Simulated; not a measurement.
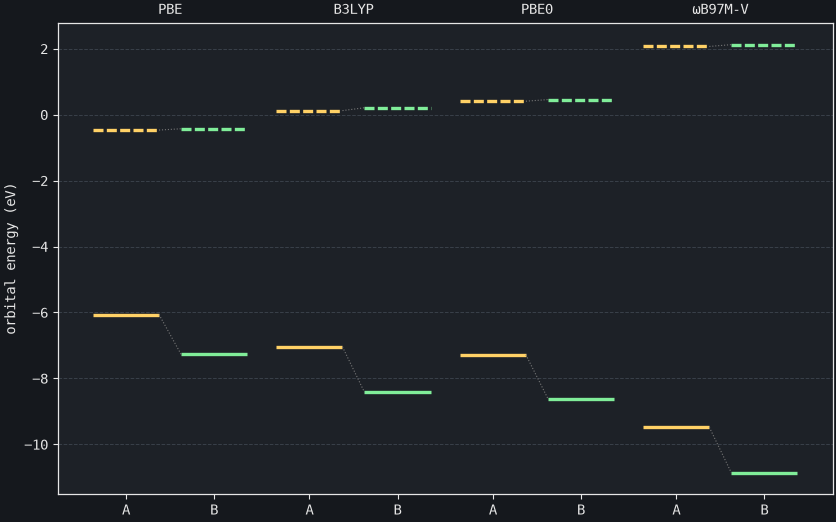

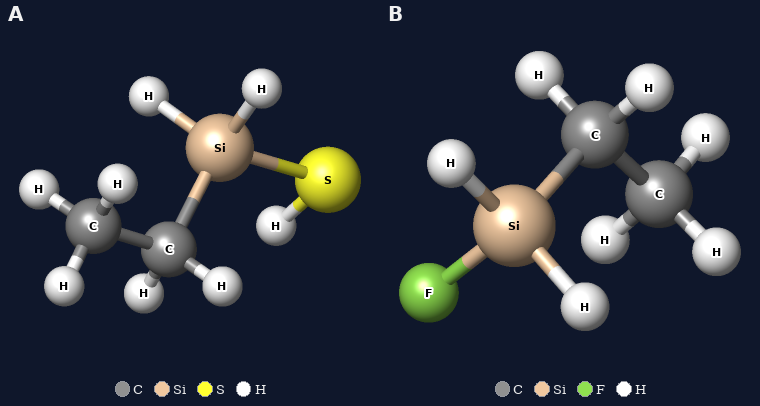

One change: A, C₂H₈SSi (SMILES CC[SiH2]S), becomes B, C₂H₇FSi (SMILES CC[SiH2]F). SH on Si is replaced by F. HOMO (solid) and LUMO (dashed) computed in def2-TZVPP at PBE0-D4/def2-TZVP geometries, both minima by their frequencies, gas phase. Empty levels above zero depend strongly on the basis.

Q: What does the change do to HOMO and LUMO?

A: PBE: the HOMO falls by 1.20 eV, the LUMO rises by 0.04 eV, and the separation goes from 5.60 to 6.84 eV. B3LYP: the HOMO falls by 1.38 eV, the LUMO rises by 0.09 eV, and the separation goes from 7.17 to 8.63 eV. PBE0: the HOMO falls by 1.33 eV, the LUMO rises by 0.05 eV, and the separation goes from 7.69 to 9.07 eV. ωB97M-V: the HOMO falls by 1.38 eV, the LUMO rises by 0.05 eV, and the separation goes from 11.55 to 12.99 eV.

Q: Do the functionals agree on the effect?

A: They agree on the direction for both levels; the HOMO shift lies between −1.38 and −1.20 eV and the LUMO shift between 0.04 and 0.09 eV, while the separations themselves differ by up to 6.1 eV between functionals.

Note: one conformer of each flexible molecule.
